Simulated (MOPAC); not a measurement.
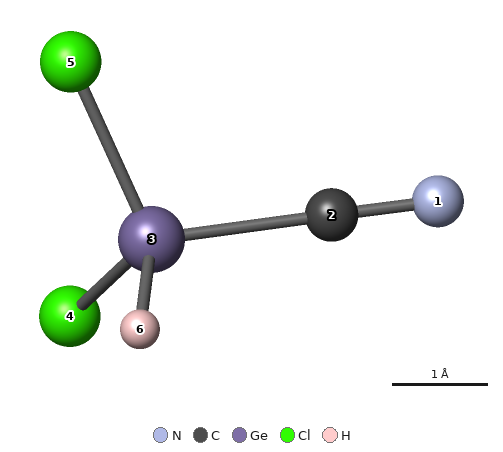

Figure 1. The structure as given in the input (ball-and-stick view, seen at a tilt; atoms are numbered from 1 in the order of the input). Sticks mark near contacts. Bond lengths as drawn: Cl–Ge 2.10 Å, C–Ge 1.94 Å, C–N 1.14 Å and Ge–H 1.52 Å.

# Geometry relaxation of CHCl2GeN (part 1 of 2)

- system: CHCl2GeN
- method: PM6-DH+, closed shell, dispersion DH+, in an applied electric field, COSMO solvent chloroform (MOPAC 23.2.5)

The geometry comes from this level: GFN2-xTB.

### Input file (calc.mop)
```
PM6-DH+ EPS=4.71 BFGS CHARGE=0 GNORM=0.05 FIELD=(0,0,0.1) CYCLES=200 AUX(PRECISION=6) THREADS=1


N   1.86280 1 -1.41050 1  0.99870 1
C   1.01790 1 -0.76350 1  0.58150 1
Ge -0.42260 1  0.34150 1 -0.10780 1
Cl -1.81710 1 -0.91480 1 -1.04030 1
Cl  0.38840 1  1.67380 1 -1.50780 1
H  -1.02940 1  1.07350 1  1.07570 1
```

### File mol.sdf
```

     RDKit          3D

  6  5  0  0  0  0  0  0  0  0999 V2000
    1.8628   -1.4105    0.9987 N   0  0  0  0  0  0  0  0  0  0  0  0
    1.0179   -0.7635    0.5815 C   0  0  0  0  0  0  0  0  0  0  0  0
   -0.4226    0.3415   -0.1078 Ge  0  0  0  0  0  4  0  0  0  0  0  0
   -1.8171   -0.9148   -1.0403 Cl  0  0  0  0  0  0  0  0  0  0  0  0
    0.3884    1.6738   -1.5078 Cl  0  0  0  0  0  0  0  0  0  0  0  0
   -1.0294    1.0735    1.0757 H   0  0  0  0  0  0  0  0  0  0  0  0
  2  1  3  0
  3  2  1  0
  4  3  1  0
  5  3  1  0
  6  3  1  0
M  END
$$$$
```

Run as:
```bash
obabel mol.sdf -omop -xk "PM6-DH+ EPS=4.71 BFGS CHARGE=0 GNORM=0.05 FIELD=(0,0,0.1) CYCLES=200 AUX(PRECISION=6) THREADS=1" -O calc.mop
mopac calc.mop
```

### Log
```
MOPAC v23.2.5
PM6-DH+ CALCULATION RESULTS

 *  PM6-DH+    - CORRECT DISPERSION AND HYDROGEN BOND TERMS USING PM6-DH+
 *  FIELD      - AN EXTERNAL ELECTRIC FIELD IS TO BE USED
 *
 *
 *
 *                 CHARGE ON SYSTEM = 0
 *
 *
 *
 *  EPS=4.71   - USE COSMO IMPLICIT SOLVATION MODEL
 *  BFGS       - USE THE BFGS GEOMETRY OPTIMIZER
 *  THREADS=1  - MULTI-THREADING NOT USED
 *  CYCLES=    - DO A MAXIMUM OF 200 STEPS
 *  GNORM      - EXIT WHEN GRADIENT NORM DROPS BELOW 0.050
 *  AUX        - OUTPUT AUXILIARY INFORMATION
PM6-DH+ EPS=4.71 BFGS CHARGE=0 GNORM=0.05 FIELD=(0,0,0.1) CYCLES=200 AUX(PRECISION=6) THREADS=1

   ATOM   CHEMICAL          X               Y               Z
  NUMBER   SYMBOL      (ANGSTROMS)     (ANGSTROMS)     (ANGSTROMS)

     1       N          1.86280000  *  -1.41050000  *   0.99870000  *
     2       C          1.01790000  *  -0.76350000  *   0.58150000  *
     3      Ge         -0.42260000  *   0.34150000  *  -0.10780000  *
     4      Cl         -1.81710000  *  -0.91480000  *  -1.04030000  *
     5      Cl          0.38840000  *   1.67380000  *  -1.50780000  *
     6       H         -1.02940000  *   1.07350000  *   1.07570000  *

          CARTESIAN COORDINATES

    NO.       ATOM           X           Y           Z

     1         N          1.8628     -1.4105      0.9987
     2         C          1.0179     -0.7635      0.5815
     3        Ge         -0.4226      0.3415     -0.1078
     4        Cl         -1.8171     -0.9148     -1.0403
     5        Cl          0.3884      1.6738     -1.5078
     6         H         -1.0294      1.0735      1.0757

 "Third-Generation Hydrogen-Bonding Corrections for Semiempirical QM Methods and Force Fields"

           Empirical Formula: C H N Ge Cl2  =     6 atoms

      MOLECULAR POINT GROUP   :   Cs

      RHF CALCULATION, NO. OF DOUBLY OCCUPIED LEVELS = 14

          Geometry optimization using BFGS

          THE ELECTRIC FIELD IS   0.00000   0.00000   0.10000 VOLTS/ANGSTROM

          *********************************************
          *                                           *
          *                 WARNING                   *
          *                                           *
          *********************************************

          Dispersion parameters missing for Germanium

          *********************************************
          *                                           *
          *              END OF WARNING               *
          *                                           *
          *********************************************

 CYCLE:     1 TIME:   0.008 TIME LEFT:  2.00D  GRAD.:    19.758 HEAT: -32.08515
 CYCLE:     2 TIME:   0.008 TIME LEFT:  2.00D  GRAD.:    15.330 HEAT: -32.30004
 CYCLE:     3 TIME:   0.000 TIME LEFT:  2.00D  GRAD.:    18.799 HEAT: -32.54535
 CYCLE:     4 TIME:   0.008 TIME LEFT:  2.00D  GRAD.:    13.866 HEAT: -32.80901
 CYCLE:     5 TIME:   0.008 TIME LEFT:  2.00D  GRAD.:    13.665 HEAT: -33.05453
 CYCLE:     6 TIME:   0.008 TIME LEFT:  2.00D  GRAD.:     7.740 HEAT: -33.05532
 CYCLE:     7 TIME:   0.008 TIME LEFT:  2.00D  GRAD.:     5.963 HEAT: -33.08138
 CYCLE:     8 TIME:   0.000 TIME LEFT:  2.00D  GRAD.:     5.278 HEAT: -33.11164
 CYCLE:     9 TIME:   0.008 TIME LEFT:  2.00D  GRAD.:     5.020 HEAT: -33.11726
 CYCLE:    10 TIME:   0.000 TIME LEFT:  2.00D  GRAD.:     4.850 HEAT: -33.15223
 CYCLE:    11 TIME:   0.008 TIME LEFT:  2.00D  GRAD.:     4.352 HEAT: -33.17821
 CYCLE:    12 TIME:   0.008 TIME LEFT:  2.00D  GRAD.:     3.962 HEAT: -33.22339
 CYCLE:    13 TIME:   0.000 TIME LEFT:  2.00D  GRAD.:     4.268 HEAT: -33.24044
 CYCLE:    14 TIME:   0.008 TIME LEFT:  2.00D  GRAD.:     4.528 HEAT: -33.30519
 CYCLE:    15 TIME:   0.008 TIME LEFT:  2.00D  GRAD.:     4.035 HEAT: -33.31375
 CYCLE:    16 TIME:   0.000 TIME LEFT:  2.00D  GRAD.:     3.131 HEAT: -33.32165
 CYCLE:    17 TIME:   0.023 TIME LEFT:  2.00D  GRAD.:     3.050 HEAT: -33.32245

                    NO POINT LOWER IN ENERGY THAN THE STARTING POINT
                    COULD BE FOUND IN THE LINE MINIMIZATION
 CYCLE:    18 TIME:   0.023 TIME LEFT:  2.00D  GRAD.:     1.371 HEAT: -33.32245
 CYCLE:    19 TIME:   0.008 TIME LEFT:  2.00D  GRAD.:     1.872 HEAT: -33.33799
 CYCLE:    20 TIME:   0.008 TIME LEFT:  2.00D  GRAD.:     1.576 HEAT: -33.34511
 CYCLE:    21 TIME:   0.008 TIME LEFT:  2.00D  GRAD.:     1.440 HEAT: -33.34630
 CYCLE:    22 TIME:   0.000 TIME LEFT:  2.00D  GRAD.:     1.055 HEAT: -33.34888
 CYCLE:    23 TIME:   0.023 TIME LEFT:  2.00D  GRAD.:     1.075 HEAT: -33.34891
 CYCLE:    24 TIME:   0.016 TIME LEFT:  2.00D  GRAD.:     1.067 HEAT: -33.35008
 CYCLE:    25 TIME:   0.016 TIME LEFT:  2.00D  GRAD.:     0.999 HEAT: -33.35096
 CYCLE:    26 TIME:   0.008 TIME LEFT:  2.00D  GRAD.:     0.787 HEAT: -33.35279

                    NO POINT LOWER IN ENERGY THAN THE STARTING POINT
                    COULD BE FOUND IN THE LINE MINIMIZATION
 CYCLE:    27 TIME:   0.023 TIME LEFT:  2.00D  GRAD.:     1.237 HEAT: -33.35279
 CYCLE:    28 TIME:   0.008 TIME LEFT:  2.00D  GRAD.:     0.774 HEAT: -33.35298

                    NO POINT LOWER IN ENERGY THAN THE STARTING POINT
                    COULD BE FOUND IN THE LINE MINIMIZATION
 CYCLE:    29 TIME:   0.023 TIME LEFT:  2.00D  GRAD.:     0.777 HEAT: -33.35298

                    NO POINT LOWER IN ENERGY THAN THE STARTING POINT
                    COULD BE FOUND IN THE LINE MINIMIZATION

                    SINCE COS WAS JUST RESET,THE SEARCH IS BEING ENDED

 -------------------------------------------------------------------------------
 PM6-DH+ EPS=4.71 BFGS CHARGE=0 GNORM=0.05 FIELD=(0,0,0.1) CYCLES=200 AUX(PRECISION=6) THREADS=1

     THE LINE MINIMIZATION FAILED TWICE IN A ROW.   TAKE CARE!
     SCF FIELD WAS ACHIEVED

                              PM6-DH+ CALCULATION

          FINAL HEAT OF FORMATION =        -33.35298 KCAL/MOL =    -139.54887 KJ/MOL
          VAN DER WAALS AREA      =        138.48 SQUARE ANGSTROMS

          DIELECTRIC ENERGY       =         -0.32383 EV
          COSMO AREA              =        138.48 SQUARE ANGSTROMS
          COSMO VOLUME            =        130.05 CUBIC ANGSTROMS

          GRADIENT NORM           =          0.77521          =       0.31648 PER ATOM
          IONIZATION POTENTIAL    =         11.348634 EV
          HOMO LUMO ENERGIES (EV) =        -11.349 -1.200
          NO. OF FILLED LEVELS    =         14
          MOLECULAR WEIGHT        =        170.5216         POINT GROUP:  Cs

          MOLECULAR DIMENSIONS (Angstroms)

            Atom       Atom       Distance
           Cl     4    N     1     4.08958
           Cl     5    N     1     3.14858
            H     6   Cl     5     2.42269

          SCF CALCULATIONS        =        106

          WALL-CLOCK TIME         =      0.297 SECONDS
          COMPUTATION TIME        =      0.292 SECONDS

   ATOM   CHEMICAL          X               Y               Z
  NUMBER   SYMBOL      (ANGSTROMS)     (ANGSTROMS)     (ANGSTROMS)

     1       N          1.86012949  *  -1.41696752  *   0.97212642  *
     2       C          1.00419715  *  -0.74614970  *   0.58869687  *
     3      Ge         -0.38503313  *   0.34674665  *  -0.01855721  *
     4      Cl         -1.67809405  *  -1.04078264  *  -1.04383290  *
     5      Cl          0.57319718  *   1.57143470  *  -1.50490382  *
     6       H         -1.11807697  *   1.14953235  *   0.99129692  *

                             CARTESIAN COORDINATES

   1    N        1.860129488    -1.416967518     0.972126418
   2    C        1.004197148    -0.746149700     0.588696874
   3   Ge       -0.385033131     0.346746648    -0.018557207
   4   Cl       -1.678094051    -1.040782636    -1.043832895
   5   Cl        0.573197179     1.571434700    -1.504903822
   6    H       -1.118076966     1.149532346     0.991296917

           Empirical Formula: C H N Ge Cl2  =     6 atoms

      MOLECULAR POINT GROUP   :   Cs

                  EIGENVALUES
 -31.80202 -27.03006 -26.76055 -21.21022 -16.78423 -14.80673 -14.78984 -13.56287
 -13.49448 -13.08995 -11.78719 -11.63961 -11.61838 -11.34863  -1.19994  -1.17386
   0.29986   0.88869   1.05123   2.15602   5.38859  89.45738  89.55896  89.65291
  90.14105  90.29935  90.45196  90.58617  90.59367  91.10965  91.11150

              NET ATOMIC CHARGES AND DIPOLE CONTRIBUTIONS

  ATOM NO.   TYPE          CHARGE      No. of ELECS.   s-Pop       p-Pop       d-Pop
    1          N          -0.200411        5.2004     1.79696     3.40346
    2          C          -0.127953        4.1280     1.22866     2.89930
    3         Ge           0.867834        3.1322     1.14175     1.99042
    4         Cl          -0.317762        7.3178     1.99685     5.31763     0.00328
    5         Cl          -0.308120        7.3081     1.99686     5.30796     0.00330
    6          H           0.086413        0.9136     0.91359
 DIPOLE           X         Y         Z       TOTAL
 POINT-CHG.    -2.764     3.008     2.857     4.985
 HYBRID         0.104    -0.225    -0.768     0.807
 SUM           -2.660     2.783     2.089     4.380

          ATOMIC ORBITAL ELECTRON POPULATIONS

     Atom    s        px        py        pz      x^2-y^2     xz        z^2       yz        xy
    1  N   1.79696   1.17064   1.13245   1.10037
    2  C   1.22866   0.99729   0.96874   0.93327
    3 Ge   1.14175   0.65047   0.65874   0.68120
    4 Cl   1.99685   1.75712   1.72020   1.84031   0.00038   0.00074   0.00025   0.00082   0.00109
    5 Cl   1.99686   1.84505   1.77161   1.69130   0.00025   0.00083   0.00042   0.00122   0.00059
    6  H   0.91359

 *                    *
 * JOB ENDED NORMALLY *
 *                    *

 TOTAL JOB TIME:             0.30 SECONDS

 == MOPAC DONE ==
```

### Trajectory as extended XYZ (Å, eV, eV/Å), 29 frames, from step=0 to step=28
```
6
Properties=species:S:1:pos:R:3:forces:R:3 step=0 energy=-1.39134
N     1.8656   -1.4132    1.0019   -0.3933   0.3120  -0.1559
C     1.0128   -0.7588    0.5747    0.0596  -0.1169  -0.2669
Ge   -0.3947    0.3277   -0.0818    0.1815  -0.1373   0.5013
Cl   -1.8327   -0.9389   -1.0634    0.1692  -0.0205   0.0178
Cl    0.4111    1.6871   -1.5271    0.0863  -0.0993  -0.0339
H    -1.0196    1.0599    1.0533   -0.1032   0.0621  -0.0624
6
Properties=species:S:1:pos:R:3:forces:R:3 step=1 energy=-1.40066
N     1.8630   -1.4106    0.9997    0.1021  -0.0683   0.0778
C     1.0137   -0.7600    0.5730   -0.2011   0.0867  -0.3676
Ge   -0.3832    0.3153   -0.0710   -0.0759   0.1817   0.3383
Cl   -1.8236   -0.9420   -1.0635    0.1681  -0.0267   0.0200
Cl    0.4201    1.6820   -1.5301    0.0411  -0.1766   0.0625
H    -1.0295    1.0649    1.0478   -0.0343   0.0033  -0.1310
6
Properties=species:S:1:pos:R:3:forces:R:3 step=2 energy=-1.41130
N     1.8609   -1.4083    0.9981    0.3598  -0.2827   0.1746
C     1.0139   -0.7609    0.5689   -0.3534   0.2453  -0.3528
Ge   -0.3765    0.3213   -0.0549   -0.0882   0.0538  -0.0158
Cl   -1.8061   -0.9472   -1.0626    0.1678  -0.0123   0.0378
Cl    0.4320    1.6678   -1.5297    0.0487  -0.1449   0.0559
H    -1.0411    1.0690    1.0338   -0.1347   0.1407   0.1003
6
Properties=species:S:1:pos:R:3:forces:R:3 step=3 energy=-1.42273
N     1.8596   -1.4069    0.9974    0.2986  -0.2549   0.0953
C     1.0132   -0.7611    0.5623   -0.2058   0.1824  -0.1333
Ge   -0.3718    0.3287   -0.0377   -0.2027   0.0950  -0.0968
Cl   -1.7788   -0.9545   -1.0593    0.1109  -0.0369   0.0248
Cl    0.4498    1.6458   -1.5275    0.0646  -0.0802   0.0302
H    -1.0677    1.0872    1.0266   -0.0658   0.0946   0.0797
6
Properties=species:S:1:pos:R:3:forces:R:3 step=4 energy=-1.43338
N     1.8589   -1.4064    0.9967    0.0502  -0.0717   0.1408
C     1.0121   -0.7608    0.5555   -0.0397   0.0714  -0.0979
Ge   -0.3785    0.3438   -0.0214   -0.3298   0.2757   0.0310
Cl   -1.7459   -0.9652   -1.0545    0.1467  -0.1875  -0.0507
Cl    0.4749    1.6210   -1.5250    0.1892  -0.1455  -0.0400
H    -1.0976    1.1114    1.0226   -0.0166   0.0576   0.0166
6
Properties=species:S:1:pos:R:3:forces:R:3 step=5 energy=-1.43341
N     1.8587   -1.4061    0.9966    0.0757  -0.1048  -0.0860
C     1.0121   -0.7608    0.5547   -0.0894   0.1539   0.1356
Ge   -0.3788    0.3457   -0.0191   -0.0641  -0.0224  -0.1295
Cl   -1.7421   -0.9669   -1.0545    0.0184  -0.0696  -0.0047
Cl    0.4783    1.6180   -1.5251    0.0601  -0.0138   0.0167
H    -1.1008    1.1138    1.0217   -0.0008   0.0567   0.0679
6
Properties=species:S:1:pos:R:3:forces:R:3 step=6 energy=-1.43454
N     1.8591   -1.4068    0.9961   -0.0016  -0.0400  -0.1204
C     1.0117   -0.7601    0.5557   -0.0469   0.1084   0.1503
Ge   -0.3820    0.3448   -0.0217   -0.0482   0.0027  -0.0486
Cl   -1.7425   -0.9697   -1.0546    0.0152  -0.0685  -0.0070
Cl    0.4809    1.6182   -1.5240    0.0535  -0.0181   0.0173
H    -1.0993    1.1165    1.0249    0.0279   0.0155   0.0083
```
